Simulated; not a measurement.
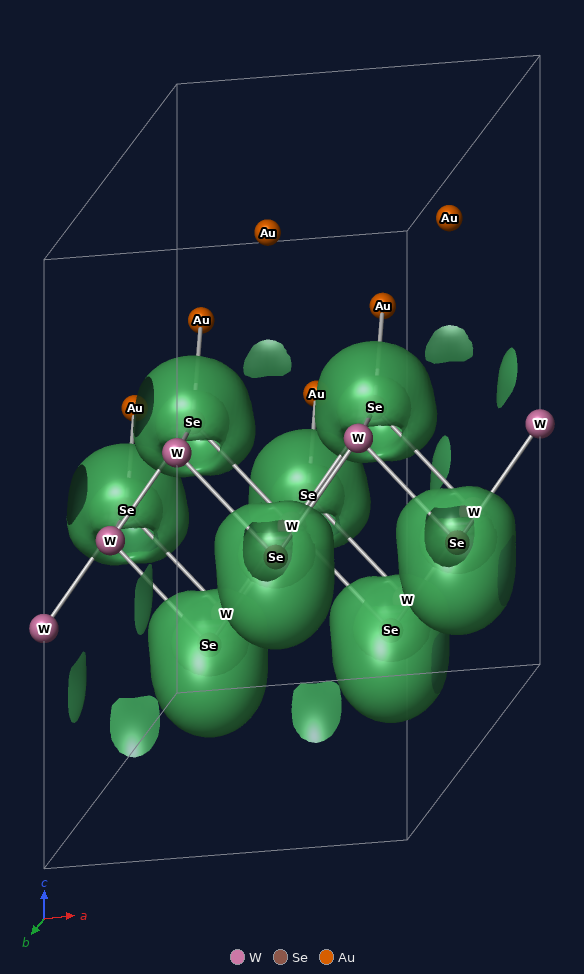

WAuSe2 (slab). Isosurface of the electron localisation function at 0.7 (green), seen at an oblique angle. Core shells and regions of very low density are left out. Sticks mark near contacts.

A point of a scan over the structure, not its minimum; PAW files of the earlier set (soft_1); the program warned that a starting moment wasn't kept; spin-polarised, but the moments vanished.

Theory: DFT PBE+D3(BJ), scalar-relativistic, plane waves, PAW.

Core electrons are frozen (PAW), and the valence fields are smoothed inside the atomic spheres.

Question: Describe the localisation domains.

Answer: The ELF exceeds this value in two regions wrapped around Se (the valence shell of each), counted in one cell of 4 atoms. Counts are for one cell; the picture repeats the cell along the surface.

Values along the shortest contacts:
W–Se (2.56 Å): the ELF is about 0.45 at the midpoint. Au–Se (2.80 Å): the ELF is about 0.25 at the midpoint.

The PBE+D3(BJ) relaxation behind this (4 atoms in its input) needed 2.3 min of wall time on 2 threads of Arm Neoverse N1, with a peak memory of 0.62 GiB. The host was shared, and the program was a development build.
